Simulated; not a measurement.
## Single-point calculation of Ti3AlC2 (part 1 of 2)

- system: Ti3AlC2 (disordered cell, 24 atoms in the cell)
- method: DFT PBEsol, scalar-relativistic, plane waves, PAW, no spin polarisation

It belongs to a series of runs on one base structure; here: last frame at 4200 K on a finer mesh. Figures and captions count atoms from 1; the log counts them from 0 in places.

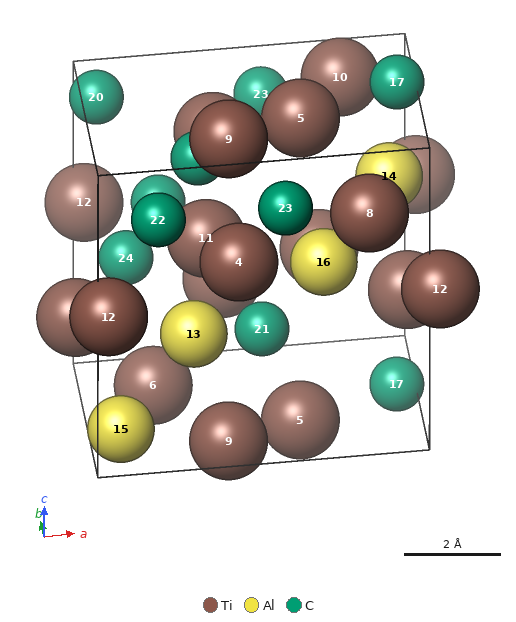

Fig. 1: The structure (spheres-only view of the cell of the calculation, seen at an oblique angle; atoms are numbered from 1 in the order of the input).

Results in brief:

| quantity | value |
| --- | --- |
| outcome | converged |
| electrons treated | 188 |
| free energy | −33749.5548 eV |
| Fermi energy | 11.691 eV |
| gap on the k-point mesh | none (metallic) |
| pressure | 13.33 GPa |
| largest force (length of the vector) | 4.826 eV/Å |
| hardware | 2 threads of AMD EPYC (Zen 5), 128 GiB of memory available, shared host |
| wall time | 30 s (CPU time 60 s) |
| peak memory | 1.4 GiB |

Input file:
```yaml
crystal:
  lattice:
    - [7.033591, 0.238876, 0.113842]
    - [0.238876, 6.746926, -0.020947]
    - [0.113842, -0.020947, 6.797666]
  atoms:
    - { symbol: Ti, position: [0.4338977018, 0.8095612925, 0.3127290268] }
    - { symbol: Ti, position: [0.723047178, 0.7568372058, 0.4061531507] }
    - { symbol: Ti, position: [0.4013209426, 0.7382774985, 0.8303977697] }
    - { symbol: Ti, position: [0.4308693043, 0.082194987, 0.6433053998] }
    - { symbol: Ti, position: [0.6412304948, 0.411931747, 0.9762773418] }
    - { symbol: Ti, position: [0.2139571082, 0.6325244365, 0.0469795058] }
    - { symbol: Ti, position: [0.9711854489, 0.5146565289, 0.3385903534] }
    - { symbol: Ti, position: [0.8240710013, 0.0721986495, 0.7733764415] }
    - { symbol: Ti, position: [0.4075489979, 0.1831364252, 0.0153000505] }
    - { symbol: Ti, position: [0.788849847, 0.7913798365, 0.9544709656] }
    - { symbol: Ti, position: [0.365429978, 0.5270537397, 0.5591468431] }
    - { symbol: Ti, position: [0.0323130959, 0.9999392566, 0.5300483523] }
    - { symbol: Al, position: [0.3127407217, 0.3183235934, 0.3272313928] }
    - { symbol: Al, position: [0.9218591732, 0.588138346, 0.6912761119] }
    - { symbol: Al, position: [0.0865531891, 0.2312774015, 0.0656571607] }
    - { symbol: Al, position: [0.7073962996, 0.3550866753, 0.515136036] }
    - { symbol: C, position: [0.9430524348, 0.558909177, 0.0117573566] }
    - { symbol: C, position: [0.3342688821, 0.4452244818, 0.8591273443] }
    - { symbol: C, position: [0.2413425699, 0.8043406601, 0.5865809045] }
    - { symbol: C, position: [0.0636926116, 0.9208128759, 0.9056165084] }
    - { symbol: C, position: [0.529779525, 0.4721851466, 0.2653355776] }
    - { symbol: C, position: [0.1852772125, 0.0417906606, 0.821207869] }
    - { symbol: C, position: [0.5628655806, 0.9644469556, 0.8542148801] }
    - { symbol: C, position: [0.1375801313, 0.7118993631, 0.4466485728] }
basis:
  ecutwfc: 420
kpoints:
  mp_grid: { grid: [3, 4, 4] }
hamiltonian:
  xc: pbesol
scf:
  occupations: { method: fermi_dirac, width: 0.3619 }
output:
  forces: true
  stress: true
  eigenvalues: true
  populations: true
  write_density: true
  write_potential: true
  elf: true
  volumetric_format: npy
```

Command:
```bash
dft run input.yaml --threads 2 --pin off --max-ram 5120MiB --backend cpu --events-out ev --progress --plain --runs-dir out
```

Log:
```
band count auto-derived: 129 (N_el = 188.0; filled up to band 94; 118 by the electrons, moments and atoms)
Engine: dft, x86_64-unknown-linux-gnu
Pseudopotentials: kind: paw
Pseudopotential: Ti, paw, valence charge 12, recommended cutoff 420 eV (normal), Ti.paw
Pseudopotential: Al, paw, valence charge 3, recommended cutoff 420 eV (normal), Al.paw
Pseudopotential: C, paw, valence charge 4, recommended cutoff 420 eV (normal), C.paw
Functional definition: PBEsol
  exchange = pbesol_x
  correlation = pbesol_c
Crystal: 24 atoms, lattice volume = 322.104 Å³
Basis set: ecut = 420 eV, 6311 PW (Γ), exchange–correlation on 96×96×96 points (8 copies of the dense FFT grid, shifted against one another)
Bands: 129, of which v1, the nominal top of the filled ones, is band 94 counted from 1 (93 counted from 0)
Symmetry: 1 space group operations
Space group: P1 (ITA 1), of the structure as read, at distance tolerance 6.9e-5 Å
k-points: 26 of 48 (time reversal used)
Non-local potential: Ti, projectors of the file, l = 0: 3, l = 1: 2, l = 2: 3, l = 3: 1
Non-local potential: Al, projectors of the file, l = 0: 2, l = 1: 2, l = 2: 1
Non-local potential: C, projectors of the file, l = 0: 2, l = 1: 2, l = 2: 1
PAW form: soft (Blöchl's): semilocal exchange-correlation on the pseudo side does not see the compensation charge
PAW frozen core: Ti, regenerated for the run's functional, and the local potential with it (the file was generated under x = pbe(κ = 0.804, μ = 0.2195149727645171), c = pbe(β = 0.06672455060314922))
PAW frozen core: Al, regenerated for the run's functional, and the local potential with it (the file was generated under x = pbe(κ = 0.804, μ = 0.2195149727645171), c = pbe(β = 0.06672455060314922))
PAW frozen core: C, regenerated for the run's functional, and the local potential with it (the file was generated under x = pbe(κ = 0.804, μ = 0.2195149727645171), c = pbe(β = 0.06672455060314922))
PAW one-centre angular grid: Ti, 590 points (default); XC on 64 Gauss nodes
PAW one-centre angular grid: Al, 110 points (default); XC on 64 Gauss nodes
PAW one-centre angular grid: C, 110 points (default); XC on 64 Gauss nodes
Initial density: superposition of atomic densities (neutral atoms: chi_scale 0, normalization atom), corrected by the library's trained network
Initial wavefunctions: pseudopotential atomic-orbital guess
Functional: x = pbesol(κ = 0.804, μ = 0.12345679012345678), c = pbesol(β = 0.046)
SCF iter   1: F=—  HF=-33749.725235 eV  |F-HF|=—  |Δ(HF+E_count)|=         —  Δρ=1.59e-2  dr2=1.61e0  ethr=1.77e-3  ⟨swp⟩=5.3  Hψ=13221  notcnv=0
preconditioner: auto → Kerker (q_TF=auto, 2.494 Å⁻¹)  [metal: Δε(μ)=0.007 eV  Ē_g=6.169 eV  σ=0.362 eV  W_gap=0.00  n_scr=80 (ndim 8)  ℏωp=19.8 eV  f_vac=0.001  D(μ)=17.88/eV (n_scr^D=176)]
SCF iter   2: F=—  HF=-33749.601637 eV  |F-HF|=—  |Δ(HF+E_count)|=   1.24e-1  Δρ=7.99e-3  dr2=4.44e-1  ethr=8.54e-4  ⟨swp⟩=1.0  Hψ=3874  notcnv=0
SCF iter   3: F=—  HF=-33749.556511 eV  |F-HF|=—  |Δ(HF+E_count)|=   4.51e-2  Δρ=1.21e-3  dr2=1.05e-2  ethr=2.36e-4  ⟨swp⟩=1.1  Hψ=3357  notcnv=0
SCF iter   4: F=—  HF=-33749.555044 eV  |F-HF|=—  |Δ(HF+E_count)|=   1.47e-3  Δρ=3.89e-4  dr2=9.24e-4  ethr=5.59e-6  ⟨swp⟩=2.1  Hψ=5206  notcnv=0
SCF iter   5: F=—  HF=-33749.554848 eV  |F-HF|=—  |Δ(HF+E_count)|=   1.96e-4  Δρ=1.23e-4  dr2=1.23e-4  ethr=4.91e-7  ⟨swp⟩=2.0  Hψ=4620  notcnv=0
SCF iter   6: F=—  HF=-33749.554820 eV  |F-HF|=—  |Δ(HF+E_count)|=   2.81e-5  Δρ=4.88e-5  dr2=1.82e-5  ethr=6.52e-8  ⟨swp⟩=2.0  Hψ=4979  notcnv=0
SCF iter   7: F=—  HF=-33749.554774 eV  |F-HF|=—  |Δ(HF+E_count)|=   4.63e-5  Δρ=1.66e-5  dr2=2.10e-6  ethr=9.67e-9  ⟨swp⟩=2.1  Hψ=4974  notcnv=0
SCF iter   8: F=—  HF=-33749.554773 eV  |F-HF|=—  |Δ(HF+E_count)|=   2.22e-7  Δρ=5.93e-6  dr2=2.66e-7  ethr=1.12e-9  ⟨swp⟩=2.7  Hψ=5779  notcnv=0
SCF iter   9: F=-33749.554773 eV  HF=-33749.554773 eV  |F-HF|=1.50e-8  |Δ(HF+E_count)|=   1.52e-8  Δρ=2.10e-6  dr2=2.99e-8  ethr=5.32e-11  ⟨swp⟩=8.3  Hψ=22654  notcnv=0
SCF 1 converged in 9 iterations: F = -33749.554773 eV  dr2 = 2.99e-8
  greatest PAW one-centre occupation: 0.999 electrons in one spin orbital (limit 2), on the Ti atom at site 3 (counted from 0), in its partial waves of l = 0
```

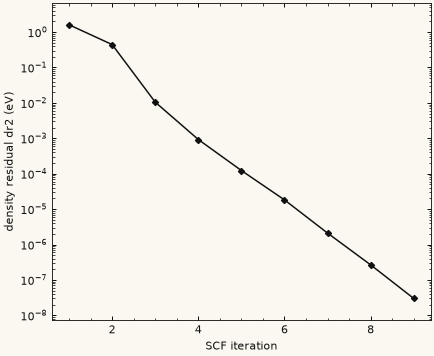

Fig. 2: Convergence of the self-consistent field: density residual dr2 against the SCF iteration. The residual falls at every step.

```
SCF converged after 9 iterations
Free energy (F): -33749.554773 eV
Harris-Foulkes:  -33749.554773 eV  (|F-HF|=1.50e-8)
Internal energy: -33741.963614 eV  (E = F + TS)
E sigma→0 (E₀):  -33745.759194 eV
Entropy (-TS):   -7.591159 eV (-316.298 meV/atom)
Fermi energy:    11.690797 eV
--- Per-component energies (eV) ---
  E_band       = -1888.497563
  E_kinetic    = 4139.842160
  E_local      = -15085.406258  (includes V_loc(G=0)·N_el)
  E_nonlocal   = 396.368527
  E_hartree    = 6436.402187
  E_xc         = -1715.318571
  E_vxc        = -2070.296850  (∫ρ·V_xc dr)
  E_paw        = -14869.037871  (= ΣΔE_a)
  E_vpaw       = -2141.817158  (= ΣTr[D̂ρ^β])
  E_aug_tail   = 0.001417  (compensation charges beyond the density's cutoff)
  E_ewald      = -13046.733177
  E_core_change = 1.917972  (= ΣΔE_core)
  E_smearing   = -7.591159  (= −TS)
  E_closure    = 0.000000  (closes the sum)
  Σ components = -33749.554773   (vs F -33749.554773, Δ=0.00e0)
--- Forces (eV/Å), atoms counted from 1 ---
  atom   1  Ti    -1.27794120     0.97561113    -1.39780903
  atom   2  Ti    -0.93340156     0.24658996     0.87405444
  atom   3  Ti     1.32547410     2.76942523    -0.40018498
  atom   4  Ti    -1.87597622     1.03983381    -2.03219372
  atom   5  Ti     1.40837114     2.28930920     0.23171953
  atom   6  Ti    -2.92559955    -0.85732329     3.74050852
  atom   7  Ti     1.24737324    -0.66437460    -3.19030941
  atom   8  Ti    -0.98434776     2.69390899     0.28998346
  atom   9  Ti     2.05350845    -2.27539192    -1.29516090
  atom  10  Ti    -0.44256273     0.97820726     3.90536947
  atom  11  Ti     0.09086339    -0.29752783     2.17408467
  atom  12  Ti     0.93553486     2.02364771    -2.49461654
  atom  13  Al    -1.65132619    -3.45762603    -0.40045310
  atom  14  Al     1.36200530    -0.96767861     0.82620723
  atom  15  Al    -4.00153060     0.71215134    -0.48006452
  atom  16  Al    -0.68883099    -1.49584313    -0.41697855
  atom  17  C     -0.49111268    -3.38088920     0.54170081
  atom  18  C      1.88267112    -2.16387225    -0.91217279
  atom  19  C      2.47372935     0.30960467    -0.92238896
  atom  20  C     -1.13459900    -1.88989254     0.88940933
  atom  21  C      0.92521918     1.32924498     0.45791868
  atom  22  C      0.34489870     2.50337637    -0.10288752
  atom  23  C      2.56117211     0.18479064     0.62632681
  atom  24  C     -0.20356021    -0.60531481    -0.51205219
  max |Σ_I F_I| component: 3.29e-5 eV/Å
--- Stress (GPa, compression-positive) ---
       12.524487       1.261652      -5.684236
        1.261652      13.624563       1.182434
       -5.684235       1.182435      13.836336
  P = ⅓ Tr σ = 13.3285 GPa (133.285 kbar)
--- Band table (eV; the first three rows and the last of 26) ---
  k-point 0: bands = ["-44.8299", "-44.7908", "-44.7177", "-44.6263", "-44.5650", "-44.3997", "-44.3409", "-44.2530", "-44.2269", "-44.1936", "-44.1120", "-43.9614", "-22.0699", "-21.9615", "-21.9060", "-21.6258", "-21.4459", "-21.3604", "-21.3070", "-21.2761", "-21.2713", "-21.2317", "-21.1919", "-21.1749", "-21.1457", "-21.0898", "-21.0156", "-20.9774", "-20.9584", "-20.9127", "-20.8938", "-20.8306", "-20.7988", "-20.7803", "-20.7589", "-20.7393", "-20.7121", "-20.6262", "-20.6131", "-20.5345", "-20.4943", "-20.4724", "-20.4269", "-20.2264", "-20.1727", "-20.0557", "-19.8995", "-19.7388", "-4.0348", "-3.2897", "0.2718", "0.9792", "1.5652", "1.9515", "3.0820", "3.7639", "4.5435", "5.2452", "5.5113", "5.8812", "5.9028", "6.1866", "6.6261", "6.8525", "7.0529", "7.3109", "7.5572", "7.6996", "7.9105", "8.0262", "8.2112", "8.3871", "8.5452", "8.7039", "8.9265", "9.1866", "9.2248", "9.5450", "9.6493", "9.8801", "10.1412", "10.1863", "10.3856", "10.4174", "10.5259", "10.6184", "10.7997", "10.9668", "11.0524", "11.2052", "11.3703", "11.4606", "11.6554", "11.7266", "11.8294", "11.8672", "11.9792", "12.1616", "12.1942", "12.3400", "12.4079", "12.4908", "12.7132", "12.7492", "12.9056", "12.9839", "13.1204", "13.2566", "13.2948", "13.4297", "13.4928", "13.6633", "13.7758", "13.9570", "13.9895", "14.0503", "14.1261", "14.1790", "14.2978", "14.4077", "14.4428", "14.5690", "14.6724", "14.7254", "14.8847", "14.9779", "15.1402", "15.2492", "15.2549"]
```
